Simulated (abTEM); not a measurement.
# Simulated microscope pictures of ZnCo₃C along [110]

ZnCo₃C, cubic, space group Pm3̄m (No. 221); a = 3.743 Å. Multislice simulation (abTEM) with 200 keV electrons focused to a probe of 21 mrad half-angle, through 42 Å of crystal along [110], averaged over 2 snapshots of vibrating atoms. The potential is that of free atoms plus the change by bonding from a PBE density from GPAW (a 550 eV cutoff and 6 × 6 × 6 k-points). The annular bright-field detector collects from 10 to 21 mrad. Columns that are equal by symmetry are averaged. Symbols in the lower left quarter mark the atom columns.

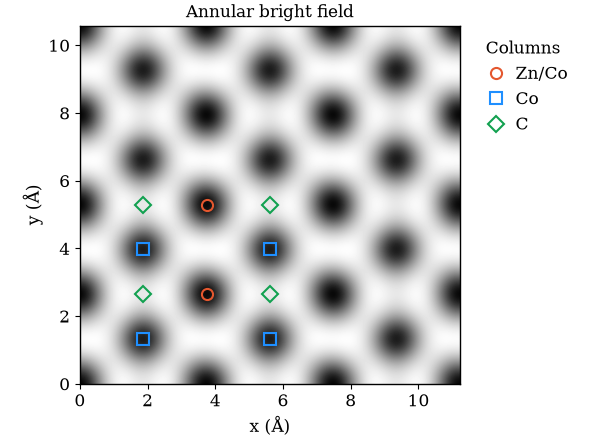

In the annular bright field atoms are dark: the Zn/Co column lies about 23 % under the open gap, Co about 21 % and C about 2 %. In the length of one repeat the Zn/Co column holds two atoms and the C column one.

Whether ZnCo₃C takes this structure at room conditions isn't tested here.

Measured cost: 16 s on 1 thread of Arm Neoverse V2, shared host (abTEM, STEM image, ZnCo3C).
